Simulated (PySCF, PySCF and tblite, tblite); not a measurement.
# 3-chloro-2-methylaniline (C₇H₈ClN): a path driven as rotation about a bond, and NMR exchange, part 2 of 2

PySCF and tblite. Atoms count from 0.

## 8. Shieldings: PBE0/pcSseg-1 in dichloromethane

What the job is given:

```
{"job": {"kind": "nmr", "xc": "PBE0", "basis": "pcSseg-1", "solvent": "dichloromethane", "pop": false}, "charge": 0, "multiplicity": 1}
C      1.095999    -1.664145    -0.475095
C      0.345429    -0.382883    -0.306932
C     -0.364303    -0.109134     0.864316
N     -0.354053    -1.092367     1.904550
C     -1.056366     1.090223     0.999762
C     -1.053662     2.026418    -0.016497
C     -0.356741     1.773902    -1.184215
C      0.329362     0.579318    -1.312610
Cl     1.197556     0.276957    -2.780831
H      2.151873    -1.461441    -0.648152
H      0.983227    -2.270132     0.418099
H      0.717656    -2.211009    -1.337501
H      0.030174    -0.696460     2.757076
H     -1.301736    -1.391696     2.113039
H     -1.601084     1.286466     1.913599
H     -1.593571     2.953936     0.097999
H     -0.343619     2.493138    -1.987804
```

Output:

```text
coarse grid: 15248 points
cycle   1  E = -785.8236369162  dE =  1.537e+00  |g| = 4.446e-01  |ddm| = 4.252e+00
cycle   2  E = -785.8162089363  dE =  7.428e-03  |g| = 4.960e-01  |ddm| = 9.640e-01
cycle   3  E = -785.8718335525  dE = -5.562e-02  |g| = 8.142e-02  |ddm| = 4.891e-01
cycle   4  E = -785.8732524951  dE = -1.419e-03  |g| = 3.675e-02  |ddm| = 1.320e-01
cycle   5  E = -785.8735896983  dE = -3.372e-04  |g| = 1.005e-02  |ddm| = 5.261e-02
cycle   6  E = -785.8736118427  dE = -2.214e-05  |g| = 2.112e-03  |ddm| = 1.097e-02
cycle   7  E = -785.8736127940  dE = -9.514e-07  |g| = 8.019e-04  |ddm| = 2.972e-03
final grid: 144176 points
cycle   8  E = -785.9230978172  dE = -4.361e-05  |g| = 8.124e-03  |ddm| = 5.829e-02
cycle   9  E = -785.9230965482  dE =  1.269e-06  |g| = 8.414e-03  |ddm| = 2.073e-02
cycle  10  E = -785.9231140667  dE = -1.752e-05  |g| = 9.254e-04  |ddm| = 1.071e-02
cycle  11  E = -785.9231142210  dE = -1.542e-07  |g| = 3.165e-04  |ddm| = 1.257e-03
cycle  12  E = -785.9231142459  dE = -2.491e-08  |g| = 8.116e-05  |ddm| = 3.528e-04
cycle  13  E = -785.9231142474  dE = -1.552e-09  |g| = 2.160e-05  |ddm| = 1.124e-04
cycle  14  E = -785.9231142475  dE = -1.007e-10  |g| = 6.886e-06  |ddm| = 2.745e-05
converged SCF energy = -785.9231142475

GIAO shielding tensors (ppm)
atom      isotropic    diamagn.    paramagn.     s11        s22        s33       span
  0 C      169.545     243.119     -73.574    161.114    167.342    180.178     19.064
  1 C       42.007     254.858    -212.852    -40.721     11.054    155.687    196.409
  2 C       36.349     251.437    -215.087    -62.595     31.728    139.914    202.509
  3 N      216.002     316.174    -100.172    181.633    220.530    245.842     64.210
  4 C       51.354     251.466    -200.112    -47.017     42.214    158.865    205.882
  5 C       55.326     255.882    -200.556    -51.727     41.970    175.734    227.460
  6 C       54.473     249.694    -195.221    -41.879     47.437    157.862    199.741
  7 C       42.167     253.876    -211.709    -52.452     65.848    113.106    165.558
  8 Cl     734.590    1147.138    -412.548    578.723    666.133    958.914    380.191
  9 H       29.519      27.699       1.821     24.186     28.909     35.463     11.277
 10 H       27.435      28.952      -1.518     20.192     28.477     33.635     13.443
 11 H       29.521      27.688       1.833     24.201     28.883     35.479     11.278
 12 H       28.836      30.579      -1.743     22.846     25.008     38.653     15.807
 13 H       28.834      30.573      -1.739     22.842     25.008     38.651     15.808
 14 H       24.033      31.599      -7.567     20.278     23.918     27.902      7.625
 15 H       24.150      29.726      -5.575     20.518     25.321     26.613      6.096
 16 H       24.069      30.765      -6.696     19.496     23.897     28.815      9.318
```

Run time: 32 s. Hardware: 1 thread of Arm Neoverse V1, shared host; peak memory 1.1 GiB.

In short: HOMO -7.07 eV, LUMO -0.44 eV; dipole 3.54 D.

## 9. Single-point energy, saddle of leg 1: PBE0/pcSseg-1 in dichloromethane

What the job is given:

```
{"job": {"kind": "sp", "xc": "PBE0", "basis": "pcSseg-1", "solvent": "dichloromethane", "pop": false}, "charge": 0, "multiplicity": 1}
C      1.129249    -1.665548    -0.476379
C      0.378823    -0.376535    -0.330607
C     -0.382019    -0.143206     0.824431
N     -0.467799    -1.100555     1.878409
C     -1.084628     1.042284     0.980250
C     -1.045167     2.013608    -0.002683
C     -0.301501     1.804326    -1.148762
C      0.398990     0.618507    -1.300662
Cl     1.316436     0.409931    -2.761119
H      1.665526    -1.698358    -1.419221
H      1.848968    -1.780953     0.335394
H      0.442255    -2.512269    -0.439226
H     -0.844926    -1.978126     1.531579
H      0.455857    -1.303137     2.250486
H     -1.657461     1.182786     1.882681
H     -1.592590     2.935250     0.120612
H     -0.260013     2.551996    -1.925182
```

Output:

```text
coarse grid: 15248 points
cycle   1  E = -785.8230970204  dE =  1.533e+00  |g| = 4.457e-01  |ddm| = 4.226e+00
cycle   2  E = -785.8132552705  dE =  9.842e-03  |g| = 5.054e-01  |ddm| = 9.712e-01
cycle   3  E = -785.8711289111  dE = -5.787e-02  |g| = 8.930e-02  |ddm| = 5.235e-01
cycle   4  E = -785.8729441862  dE = -1.815e-03  |g| = 3.671e-02  |ddm| = 1.452e-01
cycle   5  E = -785.8732839944  dE = -3.398e-04  |g| = 9.707e-03  |ddm| = 5.190e-02
cycle   6  E = -785.8733042330  dE = -2.024e-05  |g| = 2.039e-03  |ddm| = 1.085e-02
cycle   7  E = -785.8733050825  dE = -8.495e-07  |g| = 8.162e-04  |ddm| = 2.896e-03
final grid: 144176 points
cycle   8  E = -785.9230677125  dE = -5.045e-05  |g| = 8.476e-03  |ddm| = 6.790e-02
cycle   9  E = -785.9230661663  dE =  1.546e-06  |g| = 8.814e-03  |ddm| = 2.118e-02
cycle  10  E = -785.9230852373  dE = -1.907e-05  |g| = 1.010e-03  |ddm| = 1.066e-02
cycle  11  E = -785.9230854299  dE = -1.926e-07  |g| = 3.391e-04  |ddm| = 1.345e-03
cycle  12  E = -785.9230854586  dE = -2.877e-08  |g| = 9.251e-05  |ddm| = 3.820e-04
cycle  13  E = -785.9230854606  dE = -1.988e-09  |g| = 2.460e-05  |ddm| = 1.336e-04
cycle  14  E = -785.9230854608  dE = -1.271e-10  |g| = 7.505e-06  |ddm| = 3.120e-05
converged SCF energy = -785.9230854608
```

Run time: 17 s. Hardware: 1 thread of Arm Neoverse V1, shared host; peak memory 0.72 GiB.

Key values: HOMO -7.10 eV, LUMO -0.36 eV; dipole 1.74 D.

## 10. Barriers, rates and exchange

What the job is given:

```
{"job": {"smiles": "Cc1c(N)cccc1Cl", "charge": 0, "mult": 1, "motion": "rotation", "what": "aryl amine", "atoms": [2, 3], "drives": [{"terms": [["t", [1, 2, 3, 12], 0.25], ["t", [1, 2, 3, 13], 0.25], ["t", [4, 2, 3, 12], 0.25], ["t", [4, 2, 3, 13], 0.25]], "by": 180, "n": 12}], "flip": [2, 3], "study": "path", "level": {"kind": "nmr", "xc": "PBE0", "basis": "pcSseg-1", "solvent": "dichloromethane"}, "fields": [200, 270, 300], "first": 4, "seed": 988, "kind": "path"}, "charge": 0, "multiplicity": 1}
C      1.095707    -1.892739    -0.153403
C      0.270573    -0.648661    -0.006458
C     -0.510858    -0.463421     1.148011
N     -0.480674    -1.398597     2.162917
C     -1.263030     0.700366     1.301019
C     -1.255937     1.676861     0.326287
C     -0.505098     1.506944    -0.821868
C      0.244050     0.349837    -0.969411
Cl     1.168454     0.182372    -2.429340
H      1.700473    -1.846836    -1.053458
H      1.757244    -2.008432     0.704561
H      0.456608    -2.775208    -0.218972
H     -1.220292    -1.325069     2.842768
H     -0.248275    -2.342433     1.902621
H     -1.852905     0.829509     2.197020
H     -1.842232     2.573456     0.456318
H     -0.495774     2.257256    -1.595708
```

Output:

```text
stationary points (kcal/mol above the start)
  n  kind          group   xTB      DFT    lowest mode
  0  minimum      C1       0.00     0.00     100.2
  1  saddle       Cs       7.66     6.39    -283.7
  2  saddle       Cs       7.16     6.43    -321.3
  3  minimum      C1      -0.00     0.00      99.7

GFN2-xTB energies: T/K, barrier G, reaction G (kcal/mol), k forward, k back (1/s)
 150.00     6.70    -0.00        687        676
 200.00     6.71    -0.01   2.67e+05   2.64e+05
 250.00     6.73    -0.01   9.81e+06   9.69e+06
 298.15     6.77    -0.01   1.01e+08   9.99e+07
 350.00     6.84    -0.01   6.08e+08   6.01e+08
 400.00     6.92    -0.01    2.2e+09   2.18e+09
 500.00     7.11    -0.01   1.33e+10   1.32e+10

PBE0/pcSseg-1 + D3(BJ), IEF-PCM dichloromethane energies: T/K, barrier G, reaction G (kcal/mol), k forward, k back (1/s)
 150.00     5.83    -0.00   1.61e+04   1.59e+04
 200.00     5.84    -0.01   2.95e+06   2.91e+06
 250.00     5.87    -0.01   6.79e+07   6.71e+07
 298.15     5.91    -0.01   5.16e+08    5.1e+08
 350.00     5.98    -0.01   2.45e+09   2.42e+09
 400.00     6.07    -0.01   7.47e+09   7.39e+09
 500.00     6.29    -0.01   3.54e+10   3.51e+10
```

Barriers by level (kcal/mol; entropies in cal/(mol K)). Zero-point and thermal terms come from xTB in every row. ΔG‡ leaves symmetry out; the rate counts one path and all 2 saddles; effective ΔG‡, where given, is the barrier that would give that rate by Eyring's equation alone:

| level | ΔE‡ | with zero-point | ΔH‡ | ΔS‡ | ΔG‡ (298 K) | ΔE of reaction | k at 298 K (1/s) | effective ΔG‡ |
| --- | --- | --- | --- | --- | --- | --- | --- | --- |
| GFN2-xTB | 7.16 | 6.71 | 6.45 | -1.1 | 6.77 | 0.00 | 1e+08 | 6.53 |
| PBE0/pcSseg-1 + D3(BJ), IEF-PCM dichloromethane | 6.39 | 5.88 | 5.64 | -0.9 | 5.91 | 0.00 | 5.2e+08 | 5.57 |

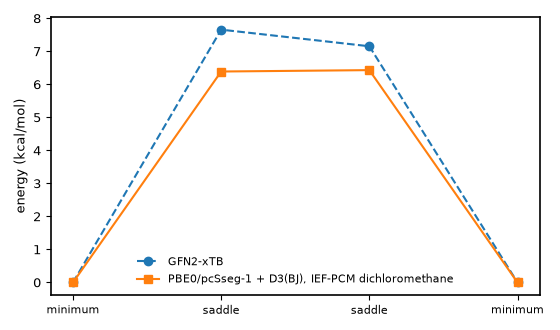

The xTB stationary points, at both levels.

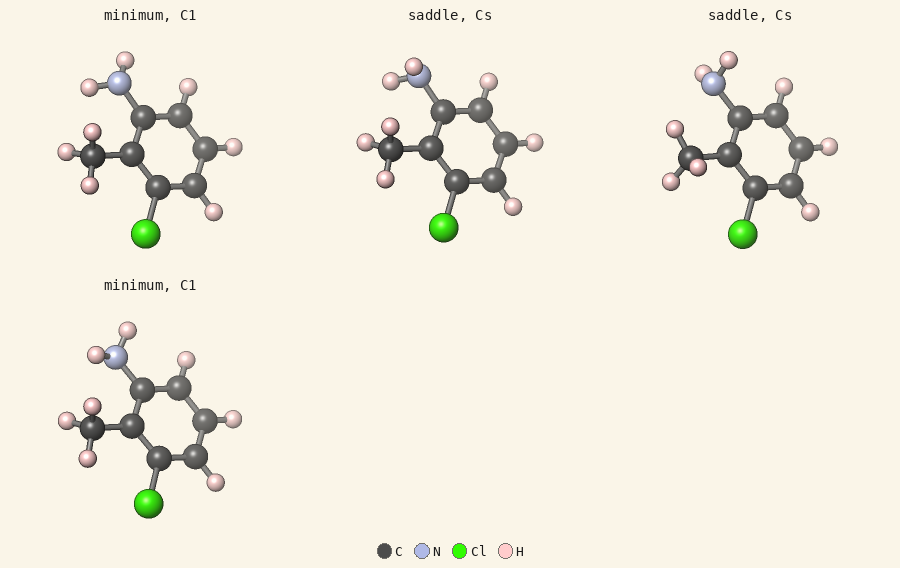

The stationary points in order.

Sites that the driver pairs across this motion, and where their lines would merge (no couplings; faster rotations or exchange between molecules can average them sooner):

| nucleus | sites: shielding (ppm) | proton frequency (MHz) | spread (Hz) | coalescence (K) | lines at 298 K |
| --- | --- | --- | --- | --- | --- |
| $^{1}$H | H12: 27.55; H13: 27.84 | 200 | 59 | 122 | 1 |
| $^{1}$H | H12: 27.55; H13: 27.84 | 270 | 79 | 123 | 1 |
| $^{1}$H | H12: 27.55; H13: 27.84 | 300 | 88 | 124 | 1 |

## 11. What came out

The summary covers parts 1 to 2.

```
                                                 quantity                              value
barrier (PBE0/pcSseg-1 + D3(BJ), IEF-PCM dichloromethane)   ΔE‡ 6.4, ΔG‡(298 K) 5.9 kcal/mol
                                       barrier (GFN2-xTB)                   ΔE‡ 7.2 kcal/mol
                                            rate at 298 K                        5.2e+08 s⁻¹
                                          end of the path  the start, renumbered or mirrored
                               coalescence of $^{1}$H H12                   124 K at 300 MHz
```

What this shows: The barrier is 6.4 kcal/mol at the DFT level (xTB: 7.2); with thermal terms and the count of paths the DFT value gives a rate of 5.2e+08 s⁻¹ at 298 K. An error of 1.4 kcal/mol changes that rate tenfold. The $^{1}$H lines of H12 and its partners, 88 Hz apart at 300 MHz, merge at 124 K, so by this path alone the exchange at 298 K is fast for them; other paths were not followed.
